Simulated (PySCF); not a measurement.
## Atomic calculation for Nb²⁺

Nb²⁺, configuration 1s2 2s2 2p6 3s2 3p6 3d10 4s2 4p6 4d2 5s1, multiplicity 4. Computed at this level: unrestricted HF, def2-QZVPPD with ECP28, scalar-relativistic core potential (PySCF).

## The input
```python
from pyscf import gto, scf, dft, mp, cc
mol = gto.M(atom="Nb 0 0 0", charge=2, spin=3, symmetry="D2h",
            basis="def2-QZVPPD",
            ecp="def2-QZVPPD")
mf = scf.UHF(mol)
mf.irrep_nelec = {'Ag': (3, 1), 'B1g': (1, 0), 'B1u': (1, 1), 'B2u': (1, 1), 'B3u': (1, 1)}
mf.kernel()
```

The script is an equivalent of what the driver set up; the driver started from orbitals of its own, so the log can be shorter than this script's would be, and it computed the properties (radii, ⟨L²⟩, response) afterwards. It held the occupations shell by shell, which the script's counts by irreducible representation don't always enforce.

## The program's output (extracts)
```
damping factor = 0
level_shift factor = 0
DIIS = <class 'pyscf.scf.diis.CDIIS'>
diis_start_cycle = 1
diis_space = 10
diis_damp = 0
SCF conv_tol = 1e-09
SCF conv_tol_grad = None
number electrons alpha = 7  beta = 4
cycle= 1 E= -55.5173994394014  delta_E= -0.00854  |g|= 0.0354  |ddm|= 0.0374
cycle= 2 E= -55.517843965478  delta_E= -0.000445  |g|= 0.00859  |ddm|= 0.00937
cycle= 3 E= -55.5178736053161  delta_E= -2.96e-05  |g|= 0.000511  |ddm|= 0.00516
cycle= 4 E= -55.5178738550219  delta_E= -2.5e-07  |g|= 8.44e-05  |ddm|= 0.00258
cycle= 5 E= -55.5178738617345  delta_E= -6.71e-09  |g|= 1.33e-05  |ddm|= 0.000734
cycle= 6 E= -55.5178738618959  delta_E= -1.61e-10  |g|= 9.97e-07  |ddm|= 0.00016
converged SCF energy = -55.5178738618959  <S^2> = 3.7554015  2S+1 = 4.0026999
```

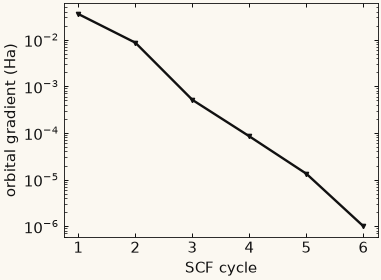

Convergence: orbital gradient against the SCF cycle. The residual falls at every step. It goes from 0.035 to 1.0×10⁻⁶ in 6 steps.

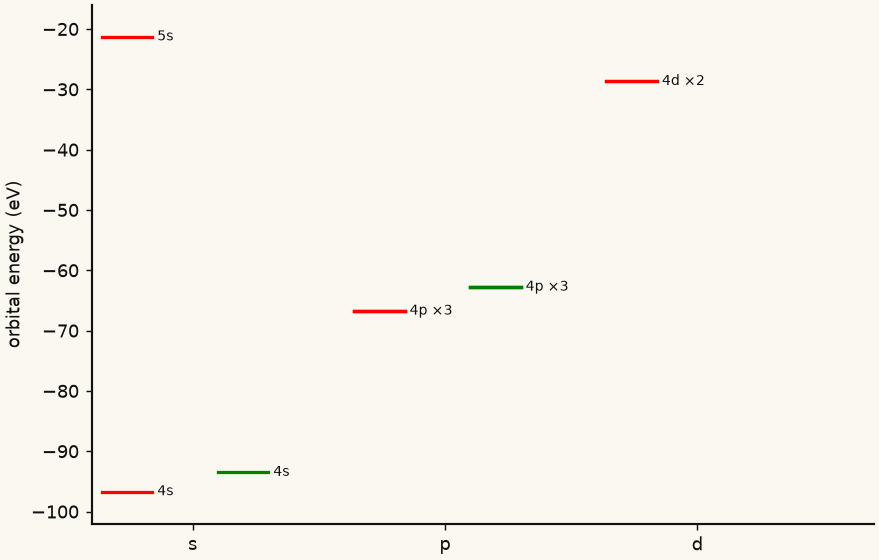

Orbital energies of the mean field, from the top down to −96.7 eV, by angular momentum, α spin at the left of each column and β at the right; ×n counts the orbitals under one label. The highest filled orbital is 5s α at −21.3 eV, the lowest empty one d α at −14.9 eV.

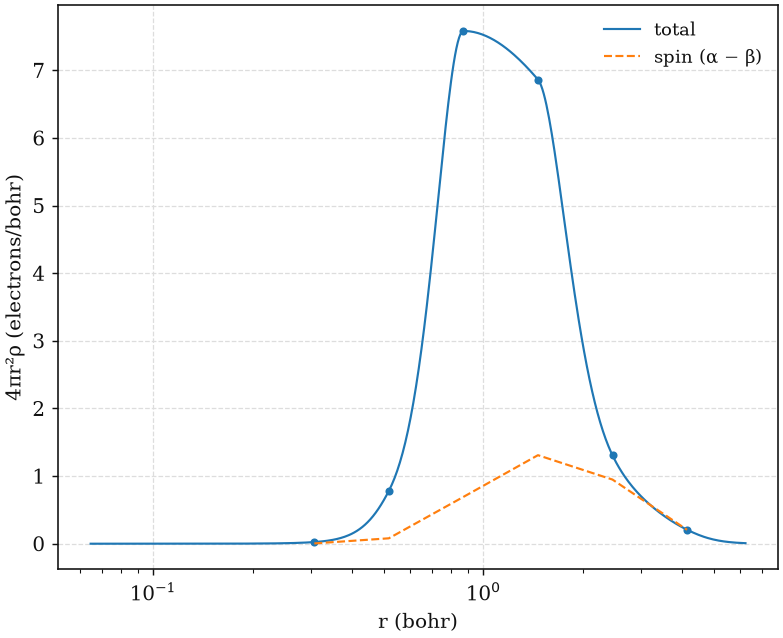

Spherically averaged radial density 4πr²ρ of the mean field (valence electrons alone, under a core potential) and its spin part; markers are the stored points, which are sparse, and the line is a monotone interpolation between them. The largest stored value is 7.58 electrons/bohr at r = 0.87 bohr. Root-mean-square radii of the shells: 4s 1.23, 4p 1.38, 4d 1.91, 5s 3.20 bohr.

## Results in brief

| quantity | value |
| --- | --- |
| outcome | converged |
| total energy (valence electrons, under a core potential) | −55.517874 hartree |
| ⟨S²⟩ | 3.755 |
| ⟨L²⟩ | 12.07 |
| SCF iterations | 6 |
| hardware | 1 CPU thread, shared host |
| CPU time | 1.4 s (integrals apart) |

## Notes

This is not the ground configuration of the species.
